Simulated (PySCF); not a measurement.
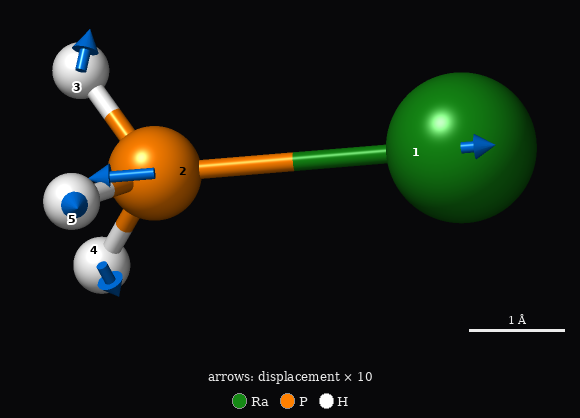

A relaxation of RaPH₃ (charge +2). The starting structure is drawn; blue arrows show the displacements, 10 times their true length. The two geometries are superimposed by the best rigid fit.

The picture is a ball-and-stick view, seen at a tilt.

The calculation used RKS PBE0, Ra CRENBL with ECP78, P def2-SVP, H def2-SVP; non-relativistic Hamiltonian with scalar-relativistic core potentials; density fitting (PySCF 2.14.0). Settings: symmetry kept (C3v).

Which element moves most?

Answer. Phosphorus: up to 0.072 Å, against 0.047 Å for hydrogen.

Describe the change and its energy.

Answer. The atom that moves furthest after the best rigid fit is P2 (0.072 Å). By element the largest moves are P 0.072 Å, H 0.047 Å, Ra 0.037 Å. Among the contacts that change: Ra1–P2 3.270 → 3.378 Å. Among the angles between lasting bonds that change: H3–P2–H4 95.1° → 100.1°, Ra1–P2–H3 121.6° → 117.7°. Over 6 geometry steps the energy falls by 0.060 eV. Largest force component: 1 eV/Å at the start, 0.0074 eV/Å at the end. Cost: 7.7 s on 2 threads of Arm Neoverse V2, with other jobs on the host, peak memory 0.49 GiB.
